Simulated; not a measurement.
## Electronic structure of CH4F2N2 in real space

The calculation's input:

```
crystal:
  periodic: [false, false, false]
  atoms:
    - {symbol: N, position_ang: [-0.593079, 0.953141, -0.505218]}
    - {symbol: C, position_ang: [0.288370, -0.089951, -0.189468]}
    - {symbol: N, position_ang: [-0.106176, -0.744525, 0.985520]}
    - {symbol: F, position_ang: [0.397782, -1.048529, -1.170169]}
    - {symbol: F, position_ang: [1.552258, 0.450474, -0.133526]}
    - {symbol: H, position_ang: [-1.531722, 0.601157, -0.627810]}
    - {symbol: H, position_ang: [-0.285186, 1.454433, -1.326792]}
    - {symbol: H, position_ang: [-0.136094, -0.097582, 1.760477]}
    - {symbol: H, position_ang: [0.502347, -1.524918, 1.189887]}
basis:
  gaussian: {orbitals: def2-TZVPP}
hamiltonian: {xc: pbe0, dispersion: d4}
output: {orbitals: {seedname: orbitals}}
```

Launched as:

```sh
dft run in.yaml --threads 2 --pin off --events-out ev --progress --plain --max-ram 4352MiB
```

Geometry: PBE0-D4/def2-TZVP.

Computed with RKS PBE0-D4/def2-TZVPP.

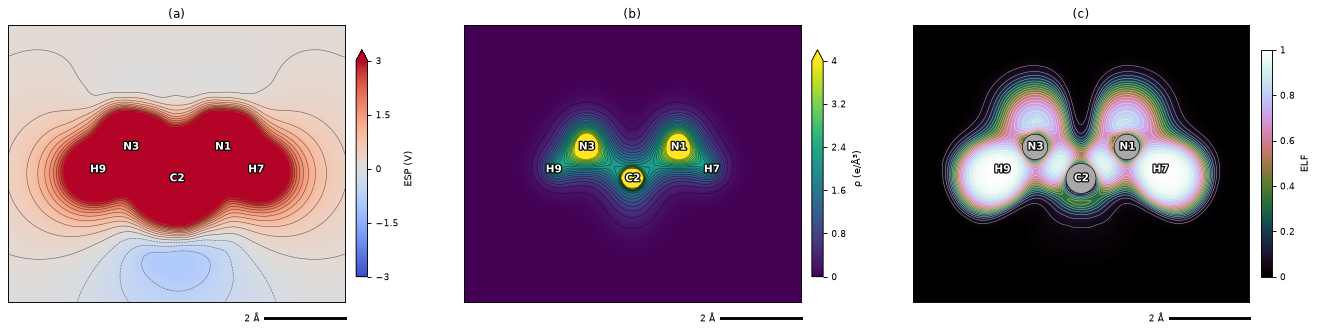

Figure 1. (a) electrostatic potential; (b) electron density; (c) ELF on the plane of atoms N1, C2 and N3. Grey discs cover the atomic cores in the ELF map.

What does the map show?

Answer.
- The plane passes through N, C and H nuclei.
- C–N (1.40 Å): ρ is about 2.3 e/Å³ halfway; the ELF peaks at about 0.95 between the atoms: localised, covalent bonding.
- N–H (1.01 Å): ρ is about 2.9 e/Å³ halfway; the ELF climbs to about 1 towards the hydrogen, as it does in any bond to H; a covalent bond by its length.
- In this plane, outside the dense part of the molecule, the potential is most negative (−0.9 V) near F4, which lies off the plane.

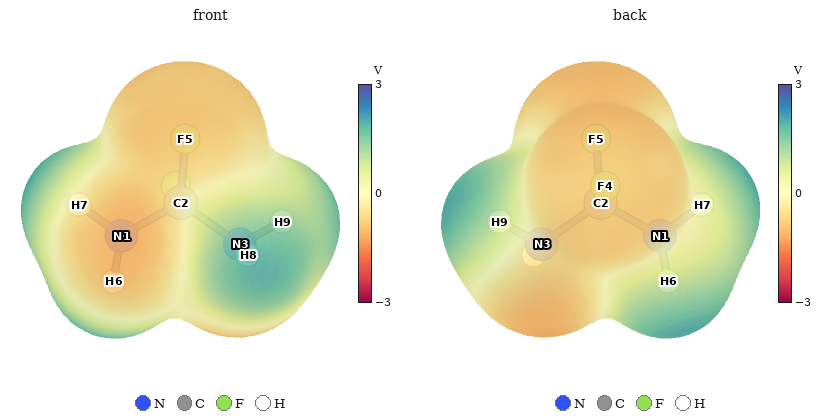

Figure 2. The molecular electrostatic potential painted on the density surface at 0.002 e/bohr³, seen from the front and from behind; red is negative and blue positive.

Which sites attract a positive test charge, and which a negative one?

Answer. A positive charge is drawn to the negative regions and a negative charge to the positive ones. The most negative region (about −1.1 V) lies over N1 and N3, the most positive (about +2.0 V) over H6, H7, H8 and H9.

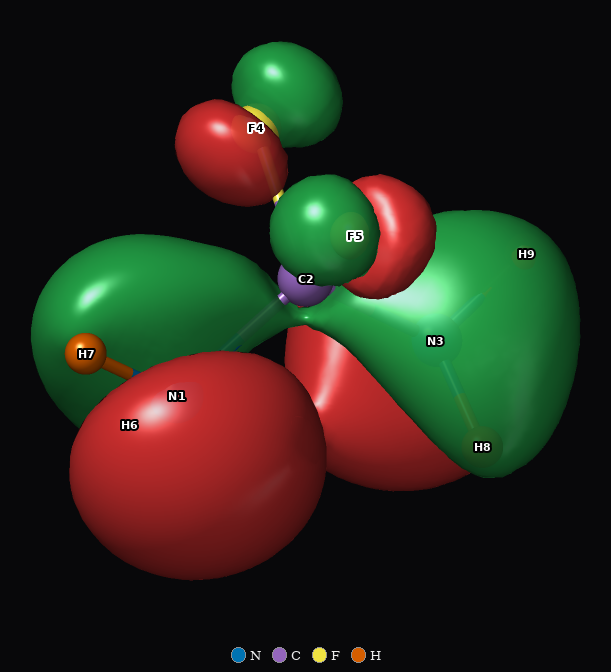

Figure 3. The HOMO at ±0.1 Å⁻³ᐟ² (green and red are the two phases), seen at a tilt.

Describe this orbital and give its energy.

Answer. Its weight (Hirshfeld) is mainly on N1 (about 35 %), N3 (about 35 %) and C2 (about 5 %); largely a combination of lone pairs on N1 and N3. Its energy is −8.19 eV.

Time and hardware: the PBE0-D4/def2-TZVPP single point behind this (9 atoms in its input) took 1.2 s of wall time on 2 threads of AMD EPYC 9B45. The host was shared with other jobs. The program was a development build.
